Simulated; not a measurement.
# Run report: Rb⁺, atomic calculation

- system: the Rb⁺ ion in the configuration [Kr].
- method: non-relativistic Kohn-Sham, PBE, spin-polarised, spherical densities, point nucleus (the in-house radial solver)

### Input
```
Z 37
configuration [Kr]
relativity non-relativistic
functional pbe,pbe
spin polarised
nucleus point
```

Energies in input and log are in hartree, lengths in bohr.

Hardware: 1 CPU thread, shared host.

### The program's output
```
1s      1   1.0000        -542.00314561
2s      1   1.0000         -71.59382808
2p      1   3.0000         -65.02302826
3s      1   1.0000         -10.75817890
3p      1   3.0000          -8.38730705
3d      1   5.0000          -4.11575455
4s      1   1.0000          -1.34045045
4p      1   3.0000          -0.79561191
1s      2   1.0000        -542.00314561
2s      2   1.0000         -71.59382808
2p      2   3.0000         -65.02302826
3s      2   1.0000         -10.75817890
3p      2   3.0000          -8.38730705
3d      2   5.0000          -4.11575455
4s      2   1.0000          -1.34045045
4p      2   3.0000          -0.79561191
Etot -2939.5702230412517
Ekin 2937.9672462579065
Encl -7010.217565584608
Eh 1231.7707604689415
Exc -99.09066418349198
err 6.935859738956846e-09
it 13
```

### Orbitals

```csv
orbital,occupation,energy (eV),⟨r⟩ (bohr),outer maximum (bohr)
1s up,1,−14748.7,0.04129,0.0273
1s down,1,−14748.7,0.04129,0.0273
2s down,1,−1948.2,0.1822,0.154
2s up,1,−1948.2,0.1822,0.154
2p up,3,−1769.4,0.1569,0.121
2p down,3,−1769.4,0.1569,0.121
3s up,1,−292.745,0.5218,0.461
3s down,1,−292.745,0.5218,0.461
3p up,3,−228.230,0.5235,0.451
3p down,3,−228.230,0.5235,0.451
3d up,5,−111.995,0.5236,0.393
3d down,5,−111.995,0.5236,0.393
4s up,1,−36.476,1.482,1.29
4s down,1,−36.476,1.482,1.29
4p up,3,−21.650,1.721,1.44
4p down,3,−21.650,1.721,1.44
```

### Slater integrals of the outer shells (hartree)

```csv
integral,value
"F0(4p,4p)",0.5248
"F2(4p,4p)",0.2738
"F0(4p,4s)",0.5616
"G1(4p,4s)",0.3761
"F0(4p,3d)",0.6868
"F2(4p,3d)",0.1409
"G1(4p,3d)",0.0452
"G3(4p,3d)",0.0424
"F0(4p,3p)",0.6867
"F2(4p,3p)",0.1400
"G0(4p,3p)",0.0341
"G2(4p,3p)",0.0399
"F0(4s,4s)",0.6079
"F0(4s,3d)",0.7792
```

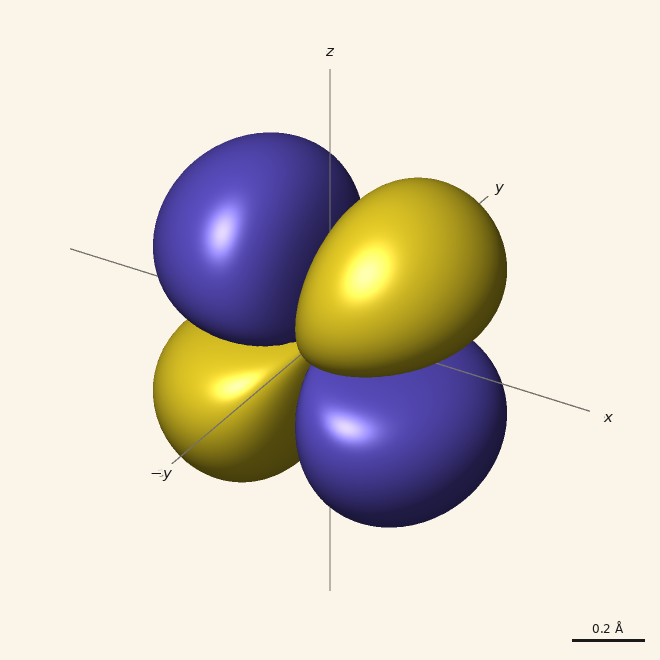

**Figure 1.** The 3d(xz) orbital. The radial function comes from the spherical calculation and is multiplied by a real spherical harmonic; the overall sign is chosen so that the largest lobe of P(r) is positive. The surface of constant |ψ| that holds about 95 % of the electron is drawn, yellow where ψ is positive and blue where it is negative. It has the nodal planes xy and yz and no radial node. The maximum of P² lies at 0.393 bohr, ⟨r⟩ = 0.524 bohr, 90 % of the charge lies within 0.852 bohr, and the eigenvalue is −112.0 eV, with 10 electrons in the shell.

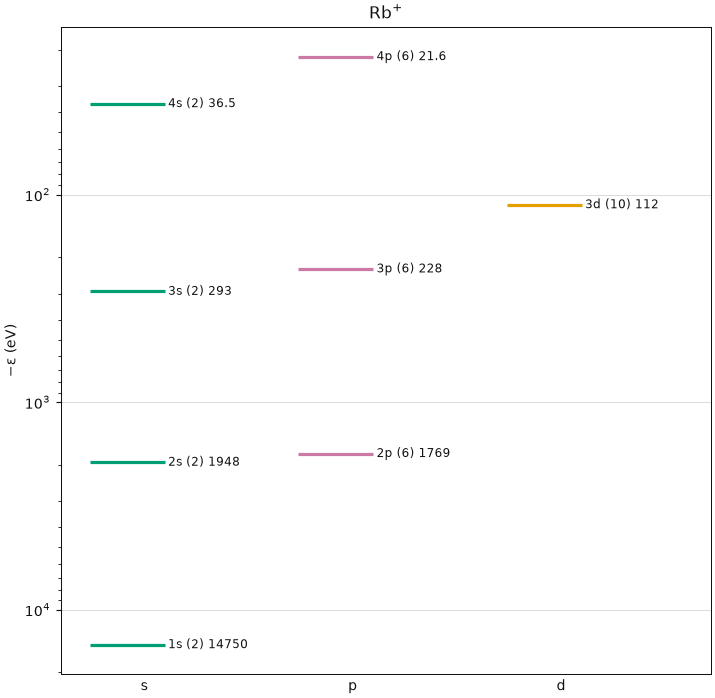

**Figure 2.** All occupied levels, on a logarithmic scale of binding energy, are drawn (occupations in brackets). The highest occupied level is 4p at −21.6 eV. The highest 6 occupied levels, from the top down, are 4p (−21.6 eV), 4s (−36.5 eV), 3d (−112.0 eV), 3p (−228.2 eV), 3s (−292.7 eV), 2p (−1769 eV).

### Results in brief

```
                       quantity               value
                        outcome           converged
                   total energy  −2939.5702 hartree
                 kinetic energy   2937.9672 hartree
        electron–nucleus energy  −7010.2176 hartree
                 Hartree energy   1231.7708 hartree
    exchange–correlation energy  −99.090664 hartree
radius at density 0.001 e/bohr³           3.65 bohr
                 SCF iterations                  13
```

### Remarks

Relativity is left out, which matters for an atom this heavy.

Run time: the run behind this took 0.26 s (wall time) on one thread (processor not recorded).
